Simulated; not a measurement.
## Run report: CH7NSSi, molecular dynamics (part 1 of 3)

- system: CH7NSSi
- method: RKS B3LYP/def2-SVP

It belongs to a series of runs on one base structure; here: dynamics from the highest image of the converged band. Figures and captions count atoms from 1; the log counts them from 0 in places.

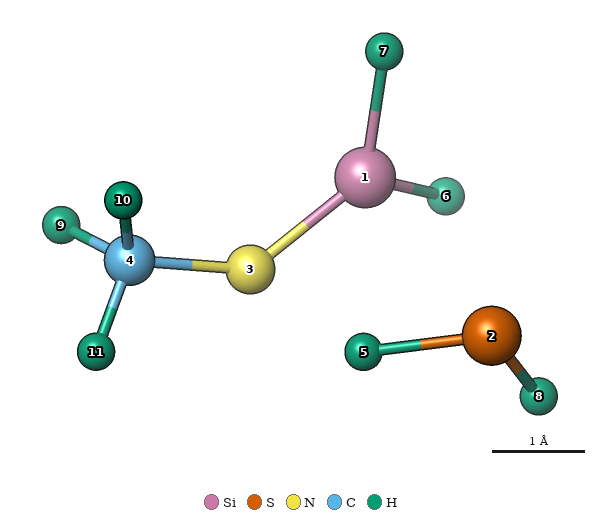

**Figure 1.** The structure as given in the input (ball-and-stick view, seen at a tilt; atoms are numbered from 1 in the order of the input).

**Input file**
```yaml
crystal:
  periodic: [false, false, false]
  atoms:
    - { symbol: Si, position_ang: [-0.37329, -1.028283, -0.672153] }
    - { symbol: S, position_ang: [2.140994, -1.221896, 0.118635] }
    - { symbol: "N", position_ang: [-0.429453, 0.253008, 0.328339] }
    - { symbol: C, position_ang: [-0.748235, 1.653837, 0.22091] }
    - { symbol: H, position_ang: [1.147232, -0.280959, 0.663883] }
    - { symbol: H, position_ang: [-0.694655, -2.386055, -0.166775] }
    - { symbol: H, position_ang: [-0.403952, -1.016846, -2.170786] }
    - { symbol: H, position_ang: [1.894957, -2.172715, 1.051127] }
    - { symbol: H, position_ang: [-1.838587, 1.8409, 0.269363] }
    - { symbol: H, position_ang: [-0.386251, 2.143191, -0.707895] }
    - { symbol: H, position_ang: [-0.308859, 2.215818, 1.065354] }
basis:
  gaussian: { orbitals: def2-SVP }
hamiltonian:
  xc: b3lyp
md:
  timestep: 0.5
  n_steps: 200
  ensemble: nve
  temperature: 100.0
  initial_velocities: maxwell_boltzmann
  seed: 5866
```

Hardware: 2 threads of INTEL XEON PLATINUM @ 2.10GHz (Emerald Rapids), 24 GiB of memory available, shared host.

Launched with:
```bash
dft run input.yaml --threads 2 --pin off --max-ram 3072MiB --backend cpu --events-out ev --progress --plain --runs-dir out
```

**Log**
```
Engine: dft, x86_64-unknown-linux-gnu
Functional definition: B3LYP
  parameter a0 = 0.2
  parameter ax = 0.72
  parameter ac = 0.81
  exchange = (1 - a0 - ax)*slater_x + ax*b88_x + a0*exact_x
  correlation = (1 - ac)*vwn_rpa_c + ac*lyp_c
1057 factors; integrals over basis functions are off by at most 5.5e-4 eV
mean field evaluation 1: about -21336.0674 eV, gradient 6.4e1 eV
mean field evaluation 2: about -21270.0022 eV, gradient 1.5e2 eV
mean field evaluation 4: about -21345.2970 eV, gradient 1.2e1 eV
mean field evaluation 8: about -21345.6370 eV, gradient 5.7e-1 eV
mean field evaluation 16: about -21345.6379 eV, gradient 3.0e-5 eV
mean field -21345.63791827 eV, -784.4377249035 hartree, gradient 3.0e-5 eV, S^2 0.000000; 0 other end points of the search recorded, 0 dependent functions left out
the calculation of the forces begins
reference -21345.63817252 eV, -784.4377342468 hartree; 25, 25 occupied and 74, 74 virtual orbitals, 1057 factors
md step     0: t =     0.00 fs  T =   100.0 K  F+E_penalty+E_count = -21345.63791827 eV  E_kin = 0.116334 eV  conserved = -21345.52158427 eV  (28 SCF iters)
these checks for a lower state are left out or cut short: starts, cluster_reference, orbital_swaps, neighbouring_geometries, increment
1057 factors; integrals over basis functions are off by at most 5.6e-4 eV
mean field -21345.63647371 eV, -784.4376718169 hartree, gradient 1.4e-5 eV, S^2 0.000000; 0 other end points of the search recorded, 0 dependent functions left out
the calculation of the forces begins
reference -21345.63672808 eV, -784.4376811646 hartree; 25, 25 occupied and 74, 74 virtual orbitals, 1057 factors
md step     1: t =     0.50 fs  T =    98.8 K  F+E_penalty+E_count = -21345.63647371 eV  E_kin = 0.114900 eV  conserved = -21345.52157345 eV  (25 SCF iters)
[... from here on the SCF iterations and repeated set-up lines of each step are left out, up to the last step ...]
md step     2: t =     1.00 fs  T =    95.2 K  F+E_penalty+E_count = -21345.63234640 eV  E_kin = 0.110804 eV  conserved = -21345.52154257 eV  (25 SCF iters)
md step     3: t =     1.50 fs  T =    89.8 K  F+E_penalty+E_count = -21345.62602491 eV  E_kin = 0.104526 eV  conserved = -21345.52149885 eV  (25 SCF iters)
md step     4: t =     2.00 fs  T =    83.2 K  F+E_penalty+E_count = -21345.61820239 eV  E_kin = 0.096751 eV  conserved = -21345.52145106 eV  (25 SCF iters)
md step     5: t =     2.50 fs  T =    75.8 K  F+E_penalty+E_count = -21345.60963796 eV  E_kin = 0.088230 eV  conserved = -21345.52140762 eV  (24 SCF iters)
md step     6: t =     3.00 fs  T =    68.5 K  F+E_penalty+E_count = -21345.60102324 eV  E_kin = 0.079648 eV  conserved = -21345.52137484 eV  (24 SCF iters)
md step     7: t =     3.50 fs  T =    61.5 K  F+E_penalty+E_count = -21345.59288254 eV  E_kin = 0.071527 eV  conserved = -21345.52135559 eV  (25 SCF iters)
md step     8: t =     4.00 fs  T =    55.2 K  F+E_penalty+E_count = -21345.58552635 eV  E_kin = 0.064177 eV  conserved = -21345.52134979 eV  (24 SCF iters)
md step     9: t =     4.50 fs  T =    49.6 K  F+E_penalty+E_count = -21345.57905973 eV  E_kin = 0.057707 eV  conserved = -21345.52135249 eV  (25 SCF iters)
md step    10: t =     5.00 fs  T =    44.8 K  F+E_penalty+E_count = -21345.57344716 eV  E_kin = 0.052089 eV  conserved = -21345.52135823 eV  (24 SCF iters)
md step    11: t =     5.50 fs  T =    40.6 K  F+E_penalty+E_count = -21345.56860392 eV  E_kin = 0.047244 eV  conserved = -21345.52136042 eV  (24 SCF iters)
md step    12: t =     6.00 fs  T =    37.1 K  F+E_penalty+E_count = -21345.56449511 eV  E_kin = 0.043139 eV  conserved = -21345.52135565 eV  (25 SCF iters)
md step    13: t =     6.50 fs  T =    34.3 K  F+E_penalty+E_count = -21345.56120078 eV  E_kin = 0.039858 eV  conserved = -21345.52134251 eV  (25 SCF iters)
md step    14: t =     7.00 fs  T =    32.3 K  F+E_penalty+E_count = -21345.55893055 eV  E_kin = 0.037606 eV  conserved = -21345.52132433 eV  (25 SCF iters)
md step    15: t =     7.50 fs  T =    31.5 K  F+E_penalty+E_count = -21345.55796995 eV  E_kin = 0.036662 eV  conserved = -21345.52130780 eV  (25 SCF iters)
md step    16: t =     8.00 fs  T =    32.0 K  F+E_penalty+E_count = -21345.55857567 eV  E_kin = 0.037275 eV  conserved = -21345.52130073 eV  (25 SCF iters)
md step    17: t =     8.50 fs  T =    34.0 K  F+E_penalty+E_count = -21345.56085514 eV  E_kin = 0.039546 eV  conserved = -21345.52130883 eV  (24 SCF iters)
md step    18: t =     9.00 fs  T =    37.3 K  F+E_penalty+E_count = -21345.56467840 eV  E_kin = 0.043345 eV  conserved = -21345.52133332 eV  (24 SCF iters)
md step    19: t =     9.50 fs  T =    41.5 K  F+E_penalty+E_count = -21345.56965944 eV  E_kin = 0.048289 eV  conserved = -21345.52137023 eV  (24 SCF iters)
md step    20: t =    10.00 fs  T =    46.3 K  F+E_penalty+E_count = -21345.57521812 eV  E_kin = 0.053806 eV  conserved = -21345.52141175 eV  (25 SCF iters)
md step    21: t =    10.50 fs  T =    50.9 K  F+E_penalty+E_count = -21345.58070181 eV  E_kin = 0.059253 eV  conserved = -21345.52144906 eV  (26 SCF iters)
md step    22: t =    11.00 fs  T =    55.1 K  F+E_penalty+E_count = -21345.58552393 eV  E_kin = 0.064049 eV  conserved = -21345.52147486 eV  (29 SCF iters)
md step    23: t =    11.50 fs  T =    58.3 K  F+E_penalty+E_count = -21345.58927633 eV  E_kin = 0.067790 eV  conserved = -21345.52148594 eV  (26 SCF iters)
md step    24: t =    12.00 fs  T =    60.4 K  F+E_penalty+E_count = -21345.59178356 eV  E_kin = 0.070301 eV  conserved = -21345.52148288 eV  (25 SCF iters)
md step    25: t =    12.50 fs  T =    61.6 K  F+E_penalty+E_count = -21345.59309422 eV  E_kin = 0.071625 eV  conserved = -21345.52146964 eV  (26 SCF iters)
md step    26: t =    13.00 fs  T =    61.9 K  F+E_penalty+E_count = -21345.59342015 eV  E_kin = 0.071969 eV  conserved = -21345.52145160 eV  (26 SCF iters)
md step    27: t =    13.50 fs  T =    61.6 K  F+E_penalty+E_count = -21345.59304858 eV  E_kin = 0.071614 eV  conserved = -21345.52143439 eV  (24 SCF iters)
md step    28: t =    14.00 fs  T =    60.9 K  F+E_penalty+E_count = -21345.59225222 eV  E_kin = 0.070830 eV  conserved = -21345.52142260 eV  (25 SCF iters)
md step    29: t =    14.50 fs  T =    60.0 K  F+E_penalty+E_count = -21345.59121915 eV  E_kin = 0.069801 eV  conserved = -21345.52141822 eV  (24 SCF iters)
md step    30: t =    15.00 fs  T =    59.0 K  F+E_penalty+E_count = -21345.59001998 eV  E_kin = 0.068599 eV  conserved = -21345.52142063 eV  (25 SCF iters)
md step    31: t =    15.50 fs  T =    57.8 K  F+E_penalty+E_count = -21345.58861773 eV  E_kin = 0.067191 eV  conserved = -21345.52142666 eV  (25 SCF iters)
md step    32: t =    16.00 fs  T =    56.3 K  F+E_penalty+E_count = -21345.58691906 eV  E_kin = 0.065488 eV  conserved = -21345.52143131 eV  (25 SCF iters)
md step    33: t =    16.50 fs  T =    54.5 K  F+E_penalty+E_count = -21345.58485404 eV  E_kin = 0.063425 eV  conserved = -21345.52142912 eV  (25 SCF iters)
md step    34: t =    17.00 fs  T =    52.5 K  F+E_penalty+E_count = -21345.58246181 eV  E_kin = 0.061046 eV  conserved = -21345.52141607 eV  (25 SCF iters)
md step    35: t =    17.50 fs  T =    50.3 K  F+E_penalty+E_count = -21345.57995266 eV  E_kin = 0.058561 eV  conserved = -21345.52139144 eV  (26 SCF iters)
md step    36: t =    18.00 fs  T =    48.4 K  F+E_penalty+E_count = -21345.57771860 eV  E_kin = 0.056360 eV  conserved = -21345.52135862 eV  (26 SCF iters)
md step    37: t =    18.50 fs  T =    47.2 K  F+E_penalty+E_count = -21345.57627739 eV  E_kin = 0.054952 eV  conserved = -21345.52132497 eV  (25 SCF iters)
md step    38: t =    19.00 fs  T =    47.2 K  F+E_penalty+E_count = -21345.57615720 eV  E_kin = 0.054858 eV  conserved = -21345.52129960 eV  (24 SCF iters)
md step    39: t =    19.50 fs  T =    48.5 K  F+E_penalty+E_count = -21345.57775452 eV  E_kin = 0.056464 eV  conserved = -21345.52129026 eV  (24 SCF iters)
md step    40: t =    20.00 fs  T =    51.5 K  F+E_penalty+E_count = -21345.58121395 eV  E_kin = 0.059914 eV  conserved = -21345.52130040 eV  (24 SCF iters)
md step    41: t =    20.50 fs  T =    55.9 K  F+E_penalty+E_count = -21345.58637455 eV  E_kin = 0.065047 eV  conserved = -21345.52132782 eV  (24 SCF iters)
md step    42: t =    21.00 fs  T =    61.4 K  F+E_penalty+E_count = -21345.59280389 eV  E_kin = 0.071438 eV  conserved = -21345.52136542 eV  (24 SCF iters)
md step    43: t =    21.50 fs  T =    67.5 K  F+E_penalty+E_count = -21345.59990800 eV  E_kin = 0.078504 eV  conserved = -21345.52140378 eV  (25 SCF iters)
md step    44: t =    22.00 fs  T =    73.6 K  F+E_penalty+E_count = -21345.60707837 eV  E_kin = 0.085644 eV  conserved = -21345.52143408 eV  (25 SCF iters)
md step    45: t =    22.50 fs  T =    79.4 K  F+E_penalty+E_count = -21345.61382886 eV  E_kin = 0.092378 eV  conserved = -21345.52145111 eV  (25 SCF iters)
md step    46: t =    23.00 fs  T =    84.6 K  F+E_penalty+E_count = -21345.61988221 eV  E_kin = 0.098429 eV  conserved = -21345.52145349 eV  (28 SCF iters)
md step    47: t =    23.50 fs  T =    89.2 K  F+E_penalty+E_count = -21345.62519160 eV  E_kin = 0.103748 eV  conserved = -21345.52144394 eV  (24 SCF iters)
md step    48: t =    24.00 fs  T =    93.2 K  F+E_penalty+E_count = -21345.62989942 eV  E_kin = 0.108472 eV  conserved = -21345.52142776 eV  (25 SCF iters)
md step    49: t =    24.50 fs  T =    97.0 K  F+E_penalty+E_count = -21345.63425399 eV  E_kin = 0.112843 eV  conserved = -21345.52141124 eV  (24 SCF iters)
md step    50: t =    25.00 fs  T =   100.7 K  F+E_penalty+E_count = -21345.63851041 eV  E_kin = 0.117110 eV  conserved = -21345.52139994 eV  (25 SCF iters)
md step    51: t =    25.50 fs  T =   104.4 K  F+E_penalty+E_count = -21345.64284172 eV  E_kin = 0.121444 eV  conserved = -21345.52139764 eV  (25 SCF iters)
md step    52: t =    26.00 fs  T =   108.2 K  F+E_penalty+E_count = -21345.64728033 eV  E_kin = 0.125875 eV  conserved = -21345.52140526 eV  (25 SCF iters)
md step    53: t =    26.50 fs  T =   112.0 K  F+E_penalty+E_count = -21345.65170352 eV  E_kin = 0.130283 eV  conserved = -21345.52142091 eV  (25 SCF iters)
md step    54: t =    27.00 fs  T =   115.6 K  F+E_penalty+E_count = -21345.65586520 eV  E_kin = 0.134425 eV  conserved = -21345.52143987 eV  (24 SCF iters)
md step    55: t =    27.50 fs  T =   118.6 K  F+E_penalty+E_count = -21345.65946851 eV  E_kin = 0.138012 eV  conserved = -21345.52145623 eV  (24 SCF iters)
md step    56: t =    28.00 fs  T =   121.0 K  F+E_penalty+E_count = -21345.66225941 eV  E_kin = 0.140795 eV  conserved = -21345.52146431 eV  (25 SCF iters)
md step    57: t =    28.50 fs  T =   122.6 K  F+E_penalty+E_count = -21345.66411558 eV  E_kin = 0.142655 eV  conserved = -21345.52146053 eV  (25 SCF iters)
md step    58: t =    29.00 fs  T =   123.5 K  F+E_penalty+E_count = -21345.66510130 eV  E_kin = 0.143656 eV  conserved = -21345.52144493 eV  (25 SCF iters)
md step    59: t =    29.50 fs  T =   123.8 K  F+E_penalty+E_count = -21345.66546609 eV  E_kin = 0.144045 eV  conserved = -21345.52142130 eV  (25 SCF iters)
md step    60: t =    30.00 fs  T =   123.9 K  F+E_penalty+E_count = -21345.66558296 eV  E_kin = 0.144187 eV  conserved = -21345.52139644 eV  (25 SCF iters)
md step    61: t =    30.50 fs  T =   124.2 K  F+E_penalty+E_count = -21345.66584325 eV  E_kin = 0.144466 eV  conserved = -21345.52137745 eV  (24 SCF iters)
md step    62: t =    31.00 fs  T =   124.8 K  F+E_penalty+E_count = -21345.66654592 eV  E_kin = 0.145177 eV  conserved = -21345.52136927 eV  (24 SCF iters)
md step    63: t =    31.50 fs  T =   125.9 K  F+E_penalty+E_count = -21345.66782152 eV  E_kin = 0.146449 eV  conserved = -21345.52137271 eV  (25 SCF iters)
md step    64: t =    32.00 fs  T =   127.4 K  F+E_penalty+E_count = -21345.66961926 eV  E_kin = 0.148235 eV  conserved = -21345.52138443 eV  (25 SCF iters)
md step    65: t =    32.50 fs  T =   129.2 K  F+E_penalty+E_count = -21345.67175870 eV  E_kin = 0.150360 eV  conserved = -21345.52139841 eV  (25 SCF iters)
md step    66: t =    33.00 fs  T =   131.2 K  F+E_penalty+E_count = -21345.67402281 eV  E_kin = 0.152614 eV  conserved = -21345.52140844 eV  (24 SCF iters)
md step    67: t =    33.50 fs  T =   133.1 K  F+E_penalty+E_count = -21345.67625508 eV  E_kin = 0.154845 eV  conserved = -21345.52141032 eV  (25 SCF iters)
md step    68: t =    34.00 fs  T =   135.0 K  F+E_penalty+E_count = -21345.67842620 eV  E_kin = 0.157023 eV  conserved = -21345.52140301 eV  (24 SCF iters)
md step    69: t =    34.50 fs  T =   136.9 K  F+E_penalty+E_count = -21345.68065122 eV  E_kin = 0.159263 eV  conserved = -21345.52138858 eV  (29 SCF iters)
md step    70: t =    35.00 fs  T =   139.1 K  F+E_penalty+E_count = -21345.68315727 eV  E_kin = 0.161786 eV  conserved = -21345.52137149 eV  (25 SCF iters)
md step    71: t =    35.50 fs  T =   141.7 K  F+E_penalty+E_count = -21345.68621598 eV  E_kin = 0.164859 eV  conserved = -21345.52135676 eV  (25 SCF iters)
md step    72: t =    36.00 fs  T =   145.0 K  F+E_penalty+E_count = -21345.69006438 eV  E_kin = 0.168716 eV  conserved = -21345.52134858 eV  (24 SCF iters)
md step    73: t =    36.50 fs  T =   149.1 K  F+E_penalty+E_count = -21345.69483715 eV  E_kin = 0.173488 eV  conserved = -21345.52134947 eV  (25 SCF iters)
md step    74: t =    37.00 fs  T =   154.0 K  F+E_penalty+E_count = -21345.70052683 eV  E_kin = 0.179167 eV  conserved = -21345.52135942 eV  (25 SCF iters)
md step    75: t =    37.50 fs  T =   159.5 K  F+E_penalty+E_count = -21345.70698309 eV  E_kin = 0.185607 eV  conserved = -21345.52137603 eV  (25 SCF iters)
md step    76: t =    38.00 fs  T =   165.5 K  F+E_penalty+E_count = -21345.71395088 eV  E_kin = 0.192556 eV  conserved = -21345.52139485 eV  (25 SCF iters)
md step    77: t =    38.50 fs  T =   171.7 K  F+E_penalty+E_count = -21345.72113958 eV  E_kin = 0.199729 eV  conserved = -21345.52141081 eV  (24 SCF iters)
md step    78: t =    39.00 fs  T =   177.8 K  F+E_penalty+E_count = -21345.72830500 eV  E_kin = 0.206886 eV  conserved = -21345.52141916 eV  (24 SCF iters)
md step    79: t =    39.50 fs  T =   183.9 K  F+E_penalty+E_count = -21345.73532234 eV  E_kin = 0.213905 eV  conserved = -21345.52141746 eV  (25 SCF iters)
md step    80: t =    40.00 fs  T =   189.8 K  F+E_penalty+E_count = -21345.74222416 eV  E_kin = 0.220818 eV  conserved = -21345.52140654 eV  (25 SCF iters)
md step    81: t =    40.50 fs  T =   195.8 K  F+E_penalty+E_count = -21345.74918575 eV  E_kin = 0.227795 eV  conserved = -21345.52139058 eV  (25 SCF iters)
md step    82: t =    41.00 fs  T =   202.1 K  F+E_penalty+E_count = -21345.75645576 eV  E_kin = 0.235079 eV  conserved = -21345.52137690 eV  (25 SCF iters)
md step    83: t =    41.50 fs  T =   208.8 K  F+E_penalty+E_count = -21345.76424630 eV  E_kin = 0.242874 eV  conserved = -21345.52137260 eV  (24 SCF iters)
md step    84: t =    42.00 fs  T =   216.0 K  F+E_penalty+E_count = -21345.77262182 eV  E_kin = 0.251239 eV  conserved = -21345.52138263 eV  (24 SCF iters)
md step    85: t =    42.50 fs  T =   223.5 K  F+E_penalty+E_count = -21345.78142508 eV  E_kin = 0.260018 eV  conserved = -21345.52140713 eV  (25 SCF iters)
md step    86: t =    43.00 fs  T =   231.1 K  F+E_penalty+E_count = -21345.79027365 eV  E_kin = 0.268832 eV  conserved = -21345.52144149 eV  (25 SCF iters)
md step    87: t =    43.50 fs  T =   238.2 K  F+E_penalty+E_count = -21345.79863155 eV  E_kin = 0.277154 eV  conserved = -21345.52147772 eV  (25 SCF iters)
```

Run time: the B3LYP/def2-SVP dynamics run behind this (11 atoms in its input) took 4.5 min of wall time on 2 threads of Intel Xeon Platinum 8581C (Emerald Rapids). The machine was shared, so the time is rough. The program was a development build.
